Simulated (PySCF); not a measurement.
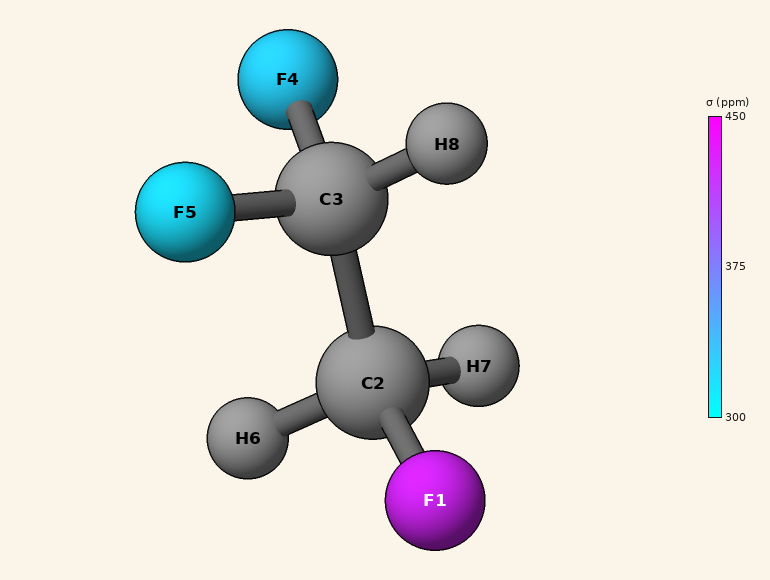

Atoms are coloured by their isotropic NMR shieldings (F only, the others grey). Computed geometry: PBE0-D3(BJ)/def2-TZVP optimisation. No frequency run is at hand to confirm it as a minimum. Properties computed with GIAO WP04/pcSseg-2 NMR shielding, non-relativistic, IEF-PCM chloroform (PySCF 2.14.0).

List the isotropic NMR shieldings of the F atoms.

```json
{"atom": "F1", "σ (ppm)": "427.6"}
{"atom": "F4", "σ (ppm)": "324.8"}
{"atom": "F5", "σ (ppm)": "317.6"}
```

Run time: the WP04/pcSseg-2 NMR shielding run behind this (8 atoms in its input) took 12 s (wall time) on one thread of Intel Xeon 6975P-C, with a peak memory of 1.1 GiB. The host was shared, so the time is rough.
